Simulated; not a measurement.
BNH2 (charge +1): geometry relaxation

The run: geometry relaxation of BNH2, charge +1, multiplicity 2. Method and program: UKS PBE-D4/def2-TZVPP.

Figures and captions count atoms from 1; the log counts them from 0 in places.

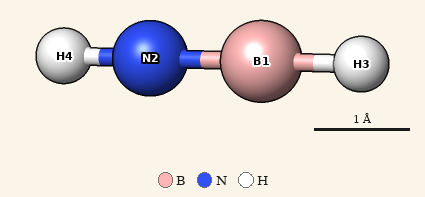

**Figure 1.** The starting structure (ball-and-stick view, seen at a tilt; atoms are numbered from 1 in the order of the input). Bond lengths as drawn: B–H 1.17 Å, B–N 1.30 Å and H–N 1.01 Å.

Input
```yaml
crystal:
  periodic: [false, false, false]
  atoms:
    - { symbol: B, position_ang: [0.70624484, 0.06528632, -0.16635988] }
    - { symbol: "N", position_ang: [-0.59200052, 0.03412793, -0.04310761] }
    - { symbol: H, position_ang: [1.87335478, 0.09316836, -0.2770775] }
    - { symbol: H, position_ang: [-1.6019491, 0.01071738, 0.05256498] }
magnetization:
  spin_polarized: true
  initial_magnetization: 1
total_charge: 1
basis:
  gaussian: { orbitals: def2-TZVPP }
hamiltonian:
  xc: pbe
  dispersion: d4
relax:
  f_tol: 0.002
  max_steps: 150
```

Launch command:
```bash
dft run input.yaml --threads 2 --pin off --max-ram 5120MiB --backend cpu --events-out ev --progress --plain --runs-dir out
```

Log
```
The last accepted step is kept in [file] (removed where the run ends without a failure and the disk answers)
Engine: dft, x86_64-unknown-linux-gnu
Functional definition: PBE
  parameter kappa = 0.804
  parameter beta = 0.06672455060314922
  exchange = pbe_x(kappa = kappa, mu = beta*pi^2/3)
  correlation = pbe_c(beta = beta)
442 factors; their error is unknown
mean field evaluation 1: about -2151.6248 eV, gradient 8.5e1 eV
mean field evaluation 2: about -1985.2997 eV, gradient 1.5e2 eV
mean field evaluation 4: about -2171.5430 eV, gradient 5.0e1 eV
mean field evaluation 8: about -2185.3379 eV, gradient 1.6e-1 eV
mean field evaluation 16: about -2185.3307 eV, gradient 4.3e-3 eV
mean field evaluation 32: about -2185.3306 eV, gradient 9.3e-2 eV
mean field evaluation 64: about -2185.3214 eV, gradient 1.6e0 eV
mean field evaluation 96: about -2185.3307 eV, gradient 7.7e-5 eV
mean field -2185.33066913 eV, -80.3094208200 hartree, gradient 1.1e-10 eV, S^2 0.753202; 3 other end points of the search recorded, 0 dependent functions left out
the calculation of the forces begins
reference -2185.33069741 eV, -80.3094218595 hartree; 7, 6 occupied and 83, 84 virtual orbitals, 442 factors
relax step   1: F+E_penalty+E_count = -2185.35159356 eV  Δ(F+E_penalty+E_count) = +0.000e0 eV  max|allowed force component| = 4.548e-1 eV/Å  Δτ_max = 0.0000 Å  (489 SCF iters, accepted)
these checks for a lower state are left out or cut short: starts, cluster_reference, orbital_swaps, neighbouring_geometries, increment
442 factors; their error is unknown
mean field -2185.33540131 eV, -80.3095947246 hartree, gradient 2.4e-10 eV, S^2 0.753271; 0 other end points of the search recorded, 0 dependent functions left out
the calculation of the forces begins
reference -2185.33542975 eV, -80.3095957696 hartree; 7, 6 occupied and 83, 84 virtual orbitals, 442 factors
relax step   2: F+E_penalty+E_count = -2185.35630954 eV  Δ(F+E_penalty+E_count) = -4.716e-3 eV  max|allowed force component| = 1.012e-1 eV/Å  Δτ_max = 0.0096 Å  (151 SCF iters, accepted)
these checks for a lower state are left out or cut short: starts, cluster_reference, orbital_swaps, neighbouring_geometries, increment
442 factors; their error is unknown
mean field evaluation 128: about -2185.3357 eV, gradient 4.2e-3 eV
mean field -2185.33571491 eV, -80.3096062494 hartree, gradient 1.4e-11 eV, S^2 0.753292; 0 other end points of the search recorded, 0 dependent functions left out
the calculation of the forces begins
reference -2185.33574340 eV, -80.3096072961 hartree; 7, 6 occupied and 83, 84 virtual orbitals, 442 factors
relax step   3: F+E_penalty+E_count = -2185.35661779 eV  Δ(F+E_penalty+E_count) = -3.082e-4 eV  max|allowed force component| = 2.207e-3 eV/Å  Δτ_max = 0.0033 Å  (207 SCF iters, accepted)
these checks for a lower state are left out or cut short: starts, cluster_reference, orbital_swaps, neighbouring_geometries, increment
442 factors; their error is unknown
mean field evaluation 160: about -2185.3357 eV, gradient 6.8e-6 eV
mean field -2185.33571512 eV, -80.3096062571 hartree, gradient 1.7e-9 eV, S^2 0.753293; 0 other end points of the search recorded, 0 dependent functions left out
the calculation of the forces begins
reference -2185.33574361 eV, -80.3096073038 hartree; 7, 6 occupied and 83, 84 virtual orbitals, 442 factors
relax step   4: F+E_penalty+E_count = -2185.35661791 eV  Δ(F+E_penalty+E_count) = -1.202e-7 eV  max|allowed force component| = 1.012e-3 eV/Å  Δτ_max = 0.0001 Å  (194 SCF iters, accepted)
442 factors; their error is unknown
mean field evaluation 192: about -2185.3357 eV, gradient 6.4e-8 eV
mean field evaluation 224: about -2185.3357 eV, gradient 1.4e-4 eV
mean field evaluation 256: about -2185.3357 eV, gradient 4.5e-3 eV
mean field evaluation 288: about -2185.3354 eV, gradient 2.7e-1 eV
```

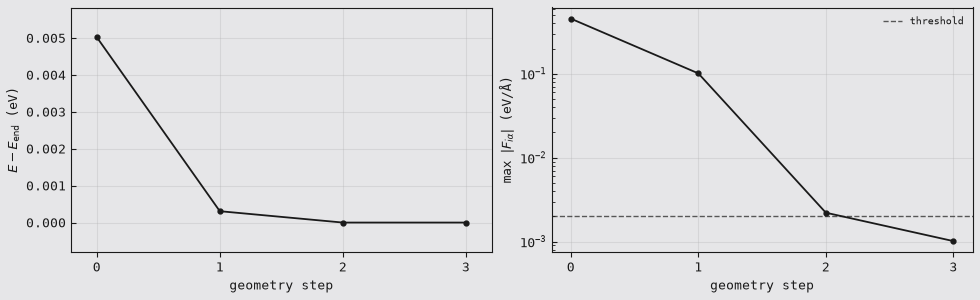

**Figure 2.** Progress of the relaxation, step by step (the first geometry is step 0 here and step 1 in the log). The largest move after the best rigid fit is that of H4, 0.013 Å. Largest moves by element: H 0.013 Å, B 0.006 Å, N 0.004 Å. Among the contacts that change: B1–N2 1.304 → 1.314 Å, N2–H4 1.015 → 1.024 Å, B1–H3 1.173 → 1.179 Å. Over 3 geometry steps the energy falls by 0.005 eV. Largest force component: 0.45 eV/Å at the start, 0.001 eV/Å at the end. (Atoms are counted from 1 in the order of the input.)

```
mean field -2185.33571534 eV, -80.3096062649 hartree, gradient 5.2e-9 eV, S^2 0.753293; 4 other end points of the search recorded, 0 dependent functions left out
the calculation of the forces begins
reference -2185.33574383 eV, -80.3096073120 hartree; 7, 6 occupied and 83, 84 virtual orbitals, 442 factors
Total energy: -2185.35664662 eV, -80.3103754753 hartree
Atom 0 at     0.711814     0.065413    -0.166907 Å, force    -0.000023    -0.000301    -0.000073 eV/Å
Atom 1 at    -0.596131     0.034125    -0.042721 Å, force     0.000037     0.000715     0.000254 eV/Å
Atom 2 at     1.884827     0.093417    -0.278151 Å, force    -0.000001    -0.000008    -0.000025 eV/Å
Atom 3 at    -1.614860     0.010345     0.053800 Å, force    -0.000013    -0.000406    -0.000156 eV/Å
Dipole moment:     0.033318     0.000951    -0.003257 e Å
```

Trajectory as extended XYZ (Å, eV, eV/Å), 4 frames, from step=1 to step=4
```
4
Properties=species:S:1:pos:R:3:forces:R:3 step=1 energy=-2185.35159
B     0.7062    0.0653   -0.1664    0.4548   0.0101  -0.0433
N    -0.5920    0.0341   -0.0431   -0.2305  -0.0043   0.0222
H     1.8734    0.0932   -0.2771    0.1502   0.0037  -0.0142
H    -1.6019    0.0107    0.0526   -0.3745  -0.0095   0.0353
4
Properties=species:S:1:pos:R:3:forces:R:3 step=2 energy=-2185.35631
B     0.7106    0.0654   -0.1668    0.0883   0.0014  -0.0085
N    -0.5952    0.0341   -0.0428   -0.0316   0.0005   0.0032
H     1.8818    0.0934   -0.2779    0.0445   0.0011  -0.0042
H    -1.6115    0.0105    0.0535   -0.1012  -0.0031   0.0095
4
Properties=species:S:1:pos:R:3:forces:R:3 step=3 energy=-2185.35662
B     0.7118    0.0654   -0.1669    0.0022  -0.0005  -0.0002
N    -0.5961    0.0341   -0.0427   -0.0015   0.0011   0.0003
H     1.8848    0.0934   -0.2782    0.0005   0.0001  -0.0001
H    -1.6148    0.0104    0.0538   -0.0012  -0.0006   0.0000
4
Properties=species:S:1:pos:R:3:forces:R:3 step=4 energy=-2185.35662
B     0.7118    0.0654   -0.1669    0.0000  -0.0005   0.0000
N    -0.5961    0.0341   -0.0427    0.0000   0.0010   0.0001
H     1.8848    0.0934   -0.2782    0.0000   0.0000  -0.0001
H    -1.6149    0.0103    0.0538    0.0000  -0.0005  -0.0001
```

Key numbers

| quantity | value |
| --- | --- |
| outcome | converged |
| total energy | −2185.3566 eV |
| mean-field energy | −2185.3357 eV |
| ⟨S²⟩ | 0.753 |
| SCF solution under orbital rotations | stable |
| largest force (length of the vector) at the end | 0.001 eV/Å |
| hardware | 2 threads of Oxide Virtual Turin-like (Zen 5), 32 GiB of memory available, shared host |
| wall time | 68 s (CPU time 2.2 min) |
| peak memory | 0.15 GiB |
